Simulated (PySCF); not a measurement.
## Electronic structure of C$_{4}$H$_{11}$NSi$_{2}$ in real space

Input file:

```
{"job": {"kind": "nmr", "xc": "PBE0", "basis": "pcSseg-1"}, "charge": 0, "multiplicity": 1}
C      2.955730    -0.326377    -0.195228
C      1.696157    -0.629864    -0.457804
C      0.513288     0.005882     0.175595
C     -0.511025    -1.030313     0.664244
Si    -2.186627    -0.176105     0.927065
N     -1.953228     1.063167    -0.266082
Si    -0.394488     1.211754    -1.003591
H      3.779760    -0.801776    -0.700740
H      3.215236     0.419106     0.539274
H      1.471496    -1.384572    -1.202602
H      0.853263     0.588358     1.037936
H     -0.621934    -1.803726    -0.099074
H     -0.138342    -1.533438     1.557840
H     -3.340990    -1.010973     0.583220
H     -2.346778     0.404615     2.266331
H     -2.706507     1.672696    -0.530082
H     -0.405506     0.755496    -2.398453
H      0.111737     2.582389    -0.909506
```

Command:

```sh
OMP_NUM_THREADS=1 python probes_run.py task.json out
```

Geometry: GFN2-xTB.

Level of theory: PBE0/pcSseg-1, SCF density, gas phase, non-relativistic (PySCF).

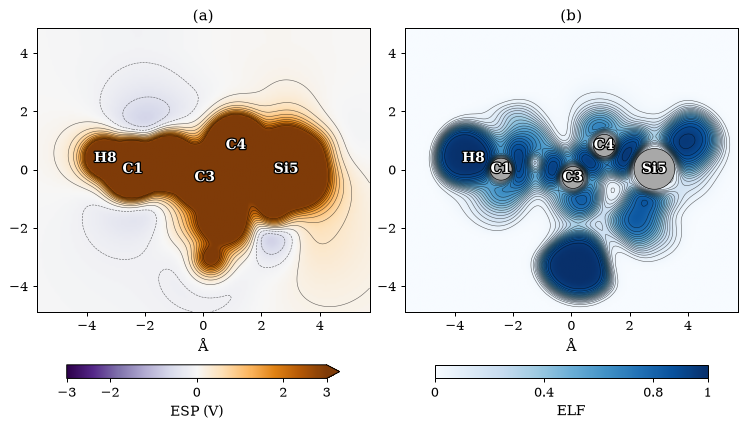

Figure 1. (a) electrostatic potential; (b) ELF on the plane of atoms C3, C4 and Si5. Grey discs cover the atomic cores in the ELF map.

Question: Interpret the plot.

Answer:
- The plane passes through C, Si and H nuclei.
- C–Si (1.90 Å): the ELF peaks at about 0.95 between the atoms, as expected for a covalent bond.
- C–H (1.08 Å): the ELF climbs to about 1 towards the hydrogen, as it does in any bond to H: a covalent bond by its length.
- In this plane, outside the dense part of the molecule, the potential is most negative (−0.7 V) near N6, which lies off the plane.

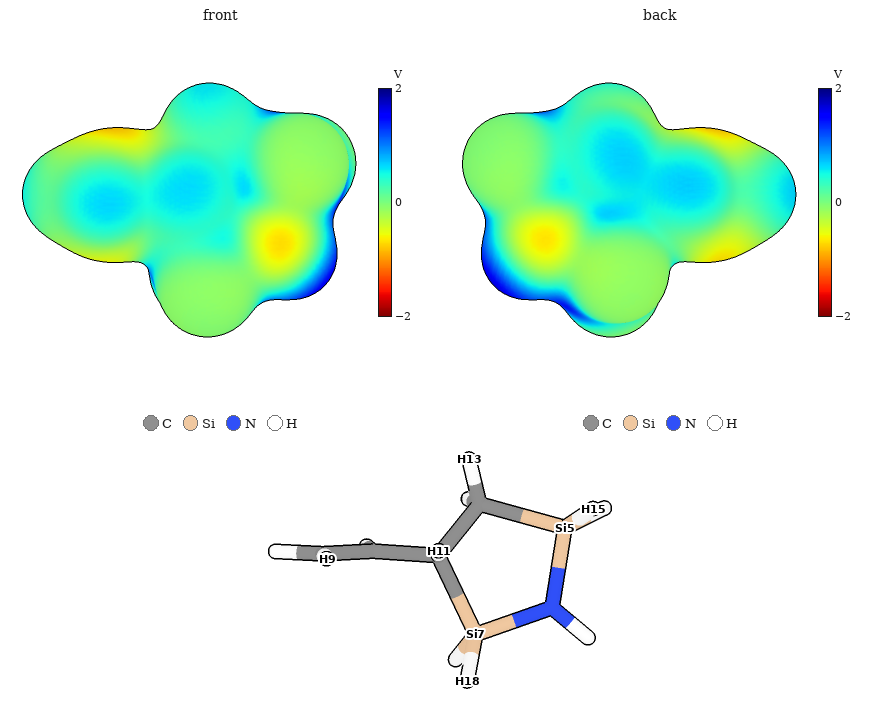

Figure 2. The electrostatic potential painted on the density surface at 0.002 e/bohr³, seen from the front and from behind; red is negative and blue positive. The bare structure is drawn below in the same view.

Question: Where is the surface potential most negative and most positive?

Answer: The most negative region (about −0.8 V) lies over the π face of C1 and C2, the most positive (about +1.6 V) over H16.

Question: How polar is the molecule by this calculation?

Answer: Its dipole moment is 0.55 D.

Run time: the PBE0/pcSseg-1 NMR shielding run behind this (18 atoms in its input) took 2 min (wall time) on one thread of Intel Xeon at 2.5 GHz, with a peak memory of 0.9 GiB. The host was shared with other jobs.
